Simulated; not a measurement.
## TcF2 (1T sheet): Hubbard U and Hund's J by constrained RPA

Wanted: the parameters of a Hubbard-Kanamori model for TcF2 (1T sheet).

Program: an electronic-structure code. Level of theory: non-magnetic PBE, then constrained RPA, plane waves, PAW. Results are calculated unless marked as measured.

## Step 1: The starting structure

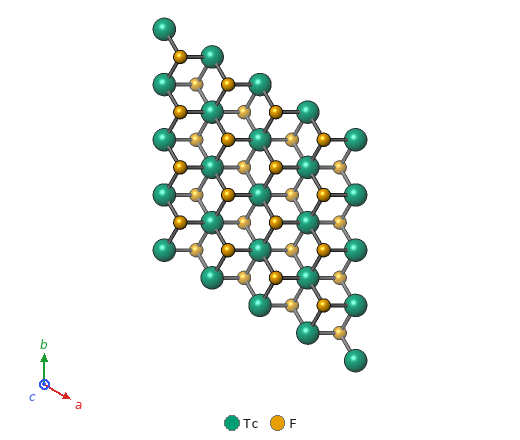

Start, viewed from above; technetium teal, fluorine orange. 4×4×1 cells are drawn. Some periodic images of atoms are drawn too.

The cell holds 3 atoms: 1 Tc and 2 F. Cell: a = 2.835 Å, b = 2.835 Å, c = 28.981 Å, α = 90.0°, β = 90.0°, γ = 120.0°. Vacuum lies along c.

The structure was relaxed with PBE. The structure was generated from a model, not taken from a measurement. The runs that relaxed it are not among those shown. The program's search for lower electronic states was switched off, so nothing shows that the state found is the lowest. The default PAW set here is soft_2. Its files were made with PBE. The Coulomb interaction is cut off across the vacuum.

## Step 2: PBE bands and orbital weights

This step: DFT, PBE, plane waves, PAW.

The input, input.yaml:

```yaml
crystal:
  lattice:
    - [0.0, 2.00436028, 2.00436028]
    - [2.00436028, -2.00436028, 0.0]
    - [16.73236119, 16.73236119, -16.73236119]
  atoms:
    - { symbol: Tc, position: [0.0, 0.0, 0.320735268] }
    - { symbol: F, position: [0.3333333333, 0.6666666667, 0.3700312214] }
    - { symbol: F, position: [0.6666666667, 0.3333333333, 0.2714393145] }
  periodic: [true, true, false]
kpoints:
  mp_grid: { grid: [9, 9, 1] }
  band_path:
    path:
      - [0.0, 0.0, 0.0]
      - [0.5, 0.0, 0.0]
      - [0.33333333, 0.33333333, 0.0]
      - [0.0, 0.0, 0.0]
    npoints: 10
hamiltonian:
  xc: pbe
scf:
  occupations: { method: gaussian, width: 0.08 }
  n_extra_bands: 19
  max_iter: 150
  lower_state_search: "off"
output:
  eigenvalues: true
  forces: true
  stress: true
  fatbands: true
  write_density: true
  write_potential: true
  elf: true
  volumetric_format: npy
```

On the command line:

```console
> dft run input.yaml --threads 8 --pin off --max-ram 14745MiB --backend cpu --events-out ev --progress --plain --runs-dir out
```

Numbers of over 12 decimals in the logs are rounded to 6 here.

The log of the run:

```text
scf.n_extra_bands = 19 over 15 filled bands (N_el = 29.0): the run solves 34 bands
Engine: dft, x86_64-unknown-linux-gnu
Pseudopotentials: kind: paw
Pseudopotential: Tc, paw, valence charge 15, recommended cutoff 500 eV (normal), Tc.paw
Pseudopotential: F, paw, valence charge 7, recommended cutoff 420 eV (normal), F.paw
Functional definition: PBE
  parameter kappa = 0.804
  parameter beta = 0.066725
  exchange = pbe_x(kappa = kappa, mu = beta*pi^2/3)
  correlation = pbe_c(beta = beta)
Crystal: 3 atoms, lattice volume = 201.665 Å³
Basis set: ecut = 500 eV, 5085 PW (Γ), exchange–correlation on 48×48×432 points (8 copies of the dense FFT grid, shifted against one another)
Bands: 34, of which v1, the nominal top of the filled ones, is band 15 counted from 1 (14 counted from 0)
Symmetry: 12 space group operations
Space group: P-3m1 (ITA 164), of the structure as read, at distance tolerance 5.9e-5 Å
k-points: 12 of 81
Non-local potential: Tc, projectors of the file, l = 0: 3, l = 1: 3, l = 2: 2, l = 3: 2
Non-local potential: F, projectors of the file, l = 0: 2, l = 1: 2, l = 2: 1
PAW form: soft (Blöchl's): semilocal exchange-correlation on the pseudo side does not see the compensation charge
PAW one-centre angular grid: Tc, 590 points (default); XC on 64 Gauss nodes
PAW one-centre angular grid: F, 110 points (default); XC on 64 Gauss nodes
Initial density: superposition of atomic densities (neutral atoms: chi_scale 0, normalization atom)
Initial wavefunctions: pseudopotential atomic-orbital guess
Functional: x = pbe(κ = 0.804, μ = 0.219515), c = pbe(β = 0.066725)
SCF iter   1: F=—  HF=-7012.742202 eV  |F-HF|=—  |Δ(HF+E_count)|=         —  Δρ=4.64e-2  dr2=2.18e0  ethr=3.10e-3  ⟨swp⟩=10.6  Hψ=3018  notcnv=0  defer=90
preconditioner: auto → LDOS  [metal: Δε(μ)=0.047 eV  Ē_g=20.726 eV  σ=0.080 eV  W_gap=0.32  n_scr=18 (ndim 8)  ℏωp=12.0 eV  f_vac=0.801  D(μ)=3.93/eV (n_scr^D=16)  β→1.0]
SCF iter   2: F=—  HF=-7012.372014 eV  |F-HF|=—  |Δ(HF+E_count)|=   3.70e-1  Δρ=2.44e-2  dr2=5.88e-1  ethr=3.10e-3  ⟨swp⟩=3.1  Hψ=916  notcnv=0  defer=127
SCF iter   3: F=—  HF=-7012.282363 eV  |F-HF|=—  |Δ(HF+E_count)|=   8.97e-2  Δρ=1.11e-2  dr2=1.64e-1  ethr=2.03e-3  ⟨swp⟩=3.6  Hψ=757  notcnv=0  defer=128
SCF iter   4: F=—  HF=-7012.245938 eV  |F-HF|=—  |Δ(HF+E_count)|=   3.64e-2  Δρ=5.16e-3  dr2=4.20e-2  ethr=5.67e-4  ⟨swp⟩=3.1  Hψ=652  notcnv=0  defer=132
SCF iter   5: F=—  HF=-7012.241049 eV  |F-HF|=—  |Δ(HF+E_count)|=   4.89e-3  Δρ=1.51e-3  dr2=6.86e-3  ethr=1.45e-4  ⟨swp⟩=3.2  Hψ=632  notcnv=0  defer=132
SCF iter   6: F=—  HF=-7012.240059 eV  |F-HF|=—  |Δ(HF+E_count)|=   9.91e-4  Δρ=6.51e-4  dr2=1.40e-3  ethr=2.36e-5  ⟨swp⟩=2.7  Hψ=565  notcnv=0  defer=132
SCF iter   7: F=—  HF=-7012.239885 eV  |F-HF|=—  |Δ(HF+E_count)|=   1.74e-4  Δρ=2.42e-4  dr2=5.96e-5  ethr=4.84e-6  ⟨swp⟩=2.8  Hψ=550  notcnv=0  defer=132
SCF iter   8: F=—  HF=-7012.239990 eV  |F-HF|=—  |Δ(HF+E_count)|=   1.06e-4  Δρ=4.17e-5  dr2=2.01e-6  ethr=2.05e-7  ⟨swp⟩=3.8  Hψ=845  notcnv=0  defer=132
iter 9 met the thresholds in force, and the SCF goes on: an eigenvalue changes by 18.10 meV, over its tolerance of 10.00 meV (output.eigenvalues, Limitations)
SCF iter   9: F=-7012.239990 eV  HF=-7012.239990 eV  |F-HF|=1.05e-7  |Δ(HF+E_count)|=   1.89e-7  Δρ=8.78e-6  dr2=8.13e-8  ethr=3.45e-10  ⟨swp⟩=32.7  Hψ=5992  notcnv=0
SCF iter  10: F=-7012.239990 eV  HF=-7012.239990 eV  |F-HF|=2.52e-9  |Δ(HF+E_count)|=   1.30e-7  Δρ=2.12e-6  dr2=4.01e-9  ethr=2.80e-10  ⟨swp⟩=18.6  Hψ=3548  notcnv=0
SCF 1 converged in 10 iterations: F = -7012.239990 eV  dr2 = 4.01e-9
  greatest PAW one-centre occupation: 0.989 electrons in one spin orbital (limit 2), on the Tc atom at site 0 (counted from 0), in its partial waves of l = 0
NSCF: frozen V_eff on 31 k-points
SCF converged after 10 iterations
an eigenvalue changed by more than its tolerance at an iteration that met the thresholds in force, so the SCF went on 1 time: the last check found none over its tolerance
Free energy (F): -7012.239990 eV
Harris-Foulkes:  -7012.239990 eV  (|F-HF|=2.52e-9)
Internal energy: -7012.220825 eV  (E = F + TS)
E sigma→0 (E₀):  -7012.230407 eV
Entropy (-TS):   -0.019166 eV (-6.389 meV/atom)
Fermi energy:    -4.735602 eV
--- Per-component energies (eV) ---
  E_band       = -722.047315
  E_kinetic    = 1036.444238
  E_local      = -68084.937042  (includes V_loc(G=0)·N_el)
  E_nonlocal   = 434.060214
  E_hartree    = 33319.859116
  E_xc         = -396.414322
  E_vxc        = -495.946636  (∫ρ·V_xc dr)
  E_paw        = -3678.890266  (= ΣΔE_a)
  E_vpaw       = -251.387035  (= ΣTr[D̂ρ^β])
  E_aug_tail   = 0.002107  (compensation charges beyond the density's cutoff)
  E_ewald      = 30357.655130
  E_smearing   = -0.019166  (= −TS)
  E_closure    = -0.000000  (closes the sum)
  Σ components = -7012.239990   (vs F -7012.239990, Δ=0.00e0)
--- Forces (eV/Å), atoms counted from 1 ---
  atom   1  Tc    -0.00000000     0.00000000     0.00000000
  atom   2  F     -0.00898165    -0.00898165     0.00898165
  atom   3  F      0.00898165     0.00898165    -0.00898165
  max |Σ_I F_I| component: 6.94e-18 eV/Å
--- 2D stress c σ (N/m, compression-positive) ---
        0.049090      -0.024545       0.024545
       -0.024545       0.049090       0.024545
        0.024545       0.024545       0.049090
  P = ½ c Tr σ = 0.0736 N/m
--- Band table (eV; the first three rows and the last of 12) ---
  k-point 0: bands = [... 11 lower, -11.0597, -8.0732, -6.7003, -6.7003, -4.5627, -4.5627, -3.5129, -0.6993 (-0.6997°), ... 15 higher]
  k-point 1: bands = [... 11 lower, -11.1567, -7.9280, -6.8856, -6.4535, -4.6975, -4.4940, -3.0536, -0.2914 (-0.2922°), ... 15 higher]
  k-point 2: bands = [... 11 lower, -11.3299, -8.0067, -6.6835, -5.7608, -4.7734, -4.3211, -1.9765, 0.7059 (0.7047°), ... 15 higher]
  k-point 11: bands = [... 11 lower, -12.1451, -6.4609, -6.4609, -5.2264, -4.1157, -4.1157, 5.3923, 5.5747, ... 15 higher]
  ° read free of the cell's end (the report's vacuum.weakly_bound_levels)
```

Run time: 8.1 s. Hardware: 8 threads of Intel Xeon Platinum 8259CL at 2.50GHz (Skylake/Cascade Lake), shared host; peak memory 0.79 GiB.

In the SCF lines HF is the Harris–Foulkes energy and dr2 the Hartree energy of the density residual, in eV; the loop may stop once dr2 is under the threshold and the program's other checks hold. Hψ counts applications of the Hamiltonian.

Electronic bands along the path, in eV, zero at the Fermi level:

| point | band 12 | band 13 | band 14 | band 15 | band 16 | band 17 | band 18 | band 19 |
| --- | --- | --- | --- | --- | --- | --- | --- | --- |
| Γ | -6.32 | -3.34 | -1.96 | -1.96 | 0.17 | 0.17 | 1.22 | 4.04 |
| M | -6.71 | -4.13 | 0.21 | 0.37 | 0.38 | 1.22 | 5.25 | 9.72 |
| K | -7.41 | -1.73 | -1.73 | -0.49 | 0.62 | 0.62 | 10.13 | 10.31 |
| Γ | -6.32 | -3.34 | -1.96 | -1.96 | 0.17 | 0.17 | 1.22 | 4.04 |

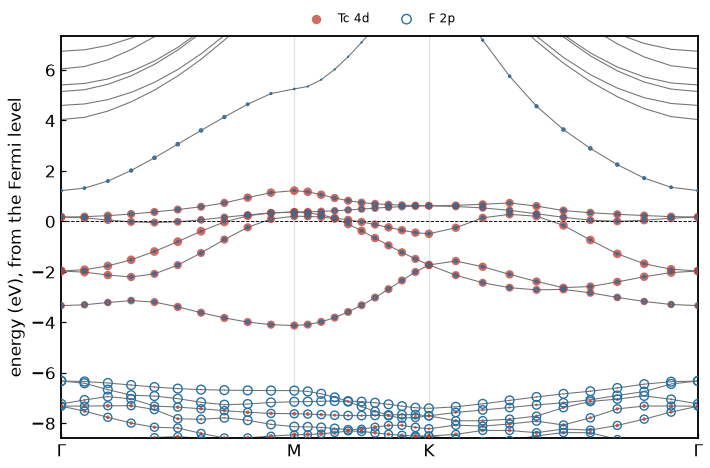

Electronic bands along the path; dots are coloured as in the legend, and their area grows with the weight.

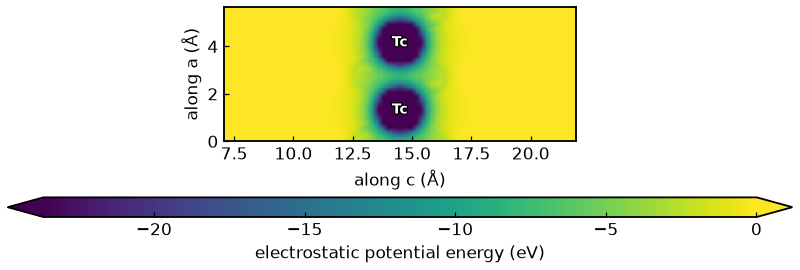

Electrostatic potential energy in the ca plane at fractional y = 0.000, with atoms of Tc within 0.2 Å of it. With pseudopotentials it is smooth inside the atoms' cores, unlike the true potential. The map starts off the cell's origin, so that atoms lie inside it. The far vacuum is left out of the map.

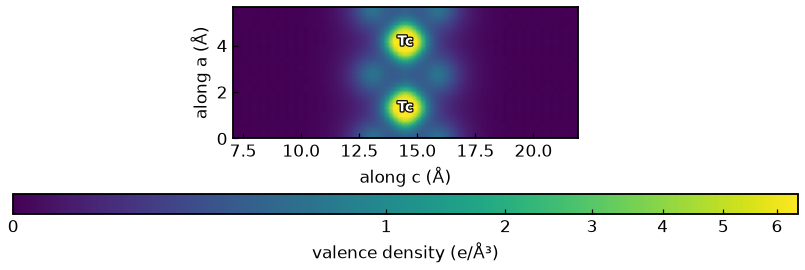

Valence density in the ca plane at fractional y = 0.000, with atoms of Tc within 0.2 Å of it. It is the smooth field of the valence electrons, not physical close to the nuclei. The map starts off the cell's origin, so that atoms lie inside it. The colour scale is stretched toward low values. The far vacuum is left out of the map.

## Step 3: Constrained RPA: Tc d, bands v3 to c2, 6×6×1 mesh, medium accuracy

Constrained RPA screens the interaction with every transition except those inside the target bands, which a later many-body model would treat itself.

This step: constrained RPA on PBE, plane waves, PAW.

input.yaml, the sections that differ from step 2:

```yaml
kpoints:
  mp_grid: { grid: [9, 9, 1] }
output:
  crpa:
    kmesh: [6, 6, 1]
    target_bands: [v3, c2]
    projections: [{ species: Tc, l: d, shell: 4 }]
  local_orbitals:
    kmesh: [12, 12, 1]
    orbitals: [{ species: Tc, l: d, shell: 4 }]
    window: { bands: [v3, c2] }
    seedname: lo
# crystal, hamiltonian, scf: as in step 2
```

The log of the run:

```text
[...]
Crystal: 3 atoms, lattice volume = 201.665 Å³
Basis set: ecut = 500 eV, 5085 PW (Γ)
Bands: 34, of which v1, the nominal top of the filled ones, is band 15 counted from 1 (14 counted from 0)
Symmetry: 12 space group operations
[...]
k-points: 12 of 81
[...]
SCF iter   1: F=—  HF=-7012.742362 eV  |F-HF|=—  |Δ(HF+E_count)|=         —  Δρ=4.64e-2  dr2=2.18e0  ethr=3.10e-3  ⟨swp⟩=10.6  Hψ=3017  notcnv=0  defer=90
[...]
SCF iter   9: F=-7012.240036 eV  HF=-7012.240036 eV  |F-HF|=4.77e-8  |Δ(HF+E_count)|=   2.21e-7  Δρ=7.39e-6  dr2=8.00e-8  ethr=3.45e-10  ⟨swp⟩=20.6  Hψ=4292  notcnv=0
SCF 1 converged in 9 iterations: F = -7012.240036 eV  dr2 = 8.00e-8
[...]
NSCF: frozen V_eff on 22 k-points
[...]
cRPA screening: q 1/36
cRPA screening: q 2/36
cRPA screening: q 8/36 (q-point 3)
cRPA screening: q 14/36 (q-point 4)
cRPA screening: q 17/36 (q-point 8)
cRPA screening: q 23/36 (q-point 9)
cRPA screening: q 35/36 (q-point 15)
SCF converged after 9 iterations
Free energy (F): -7012.240036 eV
[...]
Internal energy: -7012.220871 eV  (E = F + TS)
E sigma→0 (E₀):  -7012.230453 eV
Entropy (-TS):   -0.019165 eV (-6.388 meV/atom)
Fermi energy:    -4.734574 eV
[...]
--- Band table (eV; the first three rows and the last of 12) ---
  k-point 0: bands = [... 11 lower, -11.0589, -8.0722, -6.6993, -6.6993, -4.5616, -4.5616, -3.5120, -0.6980, ... 15 higher]
  k-point 1: bands = [... 11 lower, -11.1559, -7.9270, -6.8846, -6.4524, -4.6965, -4.4930, -3.0527, -0.2909, ... 15 higher]
  k-point 2: bands = [... 11 lower, -11.3291, -8.0057, -6.6825, -5.7597, -4.7724, -4.3200, -1.9756, 0.7055, ... 15 higher]
  k-point 11: bands = [... 11 lower, -12.1443, -6.4599, -6.4599, -5.2254, -4.1147, -4.1147, 5.3932, 5.5757, ... 15 higher]
  the weakly bound empty levels are not read free of the cell's end (no_gap_told)
--- cRPA (band scheme, projected local orbitals): target bands 13..17 (1-based), 5 Wannier function(s), 6×6×1 mesh, 34 bands' worth read of 39 solved, ecut_chi 136.0 eV, v(q+G=0) probe_charge, pair densities all_electron ---
  bands read: the sum over 34 bands ends inside a degenerate multiplet in 2 slots, whose members it reads at an even weight; the widest, k=14: bands 34 to 35 (counted from 1) at 1/2 each
  χ-basis size per q: N_G = 709..745
  window electrons = 5.0000, filled by tetrahedron_uncorrected; constrained ε̄⁻¹(q = 0, 0) head = 0.764160; min gauge Gram eig = 0.6670
  Kanamori averages over each shell's own Wannier functions (sites counted from 0, functions from 1):
    Site 0, 4D, 5 of 5 d orbitals (Wannier functions 1, 2, 3, 4, 5; wannier90's mr 1, 2, 3, 4, 5):
      screened: U = 5.4445 eV, U' = 4.6866 eV, J = 0.3703 eV
      screened d-shell averages: U_bar = F0 = 4.8382 eV, J_bar = 0.5219 eV
      screened, to within: U = 1.2e-2 eV, U' = 1.2e-2 eV, J = 4.8e-4 eV
      screened d-shell averages, to within: U_bar = 1.1e-2 eV, J_bar = 6.8e-4 eV
      bare: V = 13.7730 eV, V' = 12.7312 eV, J = 0.4946 eV
      bare d-shell averages: V_bar = F0 = 12.9396 eV, J_bar = 0.7030 eV
  Hermiticity witness max|P − P†| over intra, direct and exchange elements: 1.33e-14 eV (screened), 5.82e-17 eV (bare)
  Reality witness max|Im| over intra, direct and exchange elements: 1.31e-16 eV (screened), 6.24e-17 eV (bare)
```

The job ended after 82 s (8 threads; peak memory 2.4 GiB; 9.4 min of CPU time).

Numbers from this step:

```
U                                                 : 5.445 eV
U prime (inter-orbital)                           : 4.687 eV
J                                                 : 0.3703 eV
bare V                                            : 13.77 eV
bare J                                            : 0.4946 eV
stated bound on U                                 : 0.01136 eV
U over bare V                                     : 0.3953
electrons in the window                           : 5.000
head of the constrained inverse dielectric matrix : 0.7642
least eigenvalue of the projection's overlap      : 0.6670
target functions                                  : 5
bands in the sums                                 : 34
r.m.s. miss of the model bands                    : 2.87e-4 eV
width of the target bands                         : 5.348 eV
weight of the projected orbitals in the window    : 0.8416
```

On the Tc d shell, screening brings the on-site interaction from 13.8 eV down to U = 5.44 eV.

Kanamori averages over each shell's functions. Crpa shells, by row:

| site | element | shell | orbitals | U (eV) | U' (eV) | J (eV) | bare V (eV) | bare V' (eV) | bare J (eV) | bound on U (eV) |
| --- | --- | --- | --- | --- | --- | --- | --- | --- | --- | --- |
| 1 | Tc | 4D | 5 | 5.445 | 4.687 | 0.3703 | 13.77 | 12.73 | 0.4946 | 0.01136 |

Density-density elements U_iijj, eV. U matrix, by row:

| orbital | Tc1 dz2 | Tc1 dxz | Tc1 dyz | Tc1 dx2-y2 | Tc1 dxy |
| --- | --- | --- | --- | --- | --- |
| Tc1 dz2 | 5.413 | 4.813 | 4.813 | 4.534 | 4.547 |
| Tc1 dxz | 4.813 | 5.465 | 4.662 | 4.635 | 4.662 |
| Tc1 dyz | 4.813 | 4.662 | 5.465 | 4.635 | 4.662 |
| Tc1 dx2-y2 | 4.534 | 4.635 | 4.635 | 5.413 | 4.901 |
| Tc1 dxy | 4.547 | 4.662 | 4.662 | 4.901 | 5.465 |

Exchange elements U_ijji, eV. J matrix, by row:

| orbital | Tc1 dz2 | Tc1 dxz | Tc1 dyz | Tc1 dx2-y2 | Tc1 dxy |
| --- | --- | --- | --- | --- | --- |
| Tc1 dz2 | - | 0.303 | 0.303 | 0.439 | 0.434 |
| Tc1 dxz | 0.303 | - | 0.395 | 0.39 | 0.395 |
| Tc1 dyz | 0.303 | 0.395 | - | 0.39 | 0.395 |
| Tc1 dx2-y2 | 0.439 | 0.39 | 0.39 | - | 0.259 |
| Tc1 dxy | 0.434 | 0.395 | 0.395 | 0.259 | - |

Projected local orbitals of the target window. The electronic bands at the labelled points (eV, zero at the Fermi level; # counts the bands kept):

| point | #1 | #2 | #3 | #4 | #5 |
| --- | --- | --- | --- | --- | --- |
| Γ | -3.34 | -1.96 | -1.96 | 0.17 | 0.17 |
| M | -4.13 | 0.21 | 0.37 | 0.38 | 1.22 |
| K | -1.73 | -1.73 | -0.49 | 0.62 | 0.62 |
| Γ | -3.34 | -1.96 | -1.96 | 0.17 | 0.17 |

The same for Kohn-Sham, solved directly:

| point | #1 | #2 | #3 | #4 | #5 |
| --- | --- | --- | --- | --- | --- |
| Γ | -3.34 | -1.96 | -1.96 | 0.17 | 0.17 |
| M | -4.13 | 0.21 | 0.37 | 0.38 | 1.22 |
| K | -1.73 | -1.73 | -0.49 | 0.62 | 0.62 |
| Γ | -3.34 | -1.96 | -1.96 | 0.17 | 0.17 |

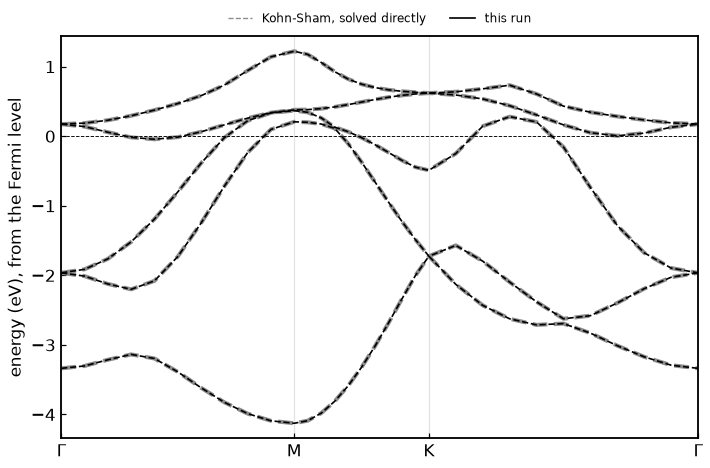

Electronic bands along the path; dashed: Kohn-Sham, solved directly.

Onsite levels, by row:

| orbital | level less Fermi level (eV) |
| --- | --- |
| Tc1 dz2 | 0.3779 |
| Tc1 dxz | -1.584 |
| Tc1 dyz | -1.584 |
| Tc1 dx2-y2 | 0.3779 |
| Tc1 dxy | -1.584 |

Largest distinct elements between sites. Hoppings, by row:

| from | to | cell | distance (Å) | t (eV) |
| --- | --- | --- | --- | --- |
| Tc1 dyz | Tc1 dyz | 1 0 0 | 2.835 | -0.8927 |
| Tc1 dxz | Tc1 dxz | -1 0 0 | 2.835 | 0.2216 |
| Tc1 dxz | Tc1 dyz | 0 1 0 | 2.835 | -0.1739 |
| Tc1 dz2 | Tc1 dz2 | 0 -1 0 | 2.835 | -0.1551 |
| Tc1 dz2 | Tc1 dxy | 0 1 0 | 2.835 | -0.1523 |
| Tc1 dxz | Tc1 dx2-y2 | -1 -1 0 | 2.835 | -0.1319 |
| Tc1 dx2-y2 | Tc1 dx2-y2 | 1 1 0 | 2.835 | -0.1162 |
| Tc1 dz2 | Tc1 dyz | -1 0 0 | 2.835 | -0.0762 |
| Tc1 dx2-y2 | Tc1 dz2 | 1 1 0 | 2.835 | -0.0674 |
| Tc1 dxy | Tc1 dxy | 0 2 0 | 5.669 | 0.0662 |
| Tc1 dyz | Tc1 dxy | 0 1 0 | 2.835 | 0.059 |
| Tc1 dx2-y2 | Tc1 dx2-y2 | 0 2 0 | 5.669 | 0.0407 |

(Part 1 of 2 ends here.)

[Paths, hosts, dates, memory and timing lines, banners, echoed tables and standing remarks are left out of the program output.]

[Logs are printed without paths, hosts, clocks, repeated set-up lines and the standing remarks that a program may print on its own settings, such as how far it seeks lower states.]

[Runs of the session that timed out or met a known fault of the program may be left out.]

[Hosts, paths, dates, database ids (printed as entryN), source tags and the programs' standing remarks are cut or masked in the printed files.]
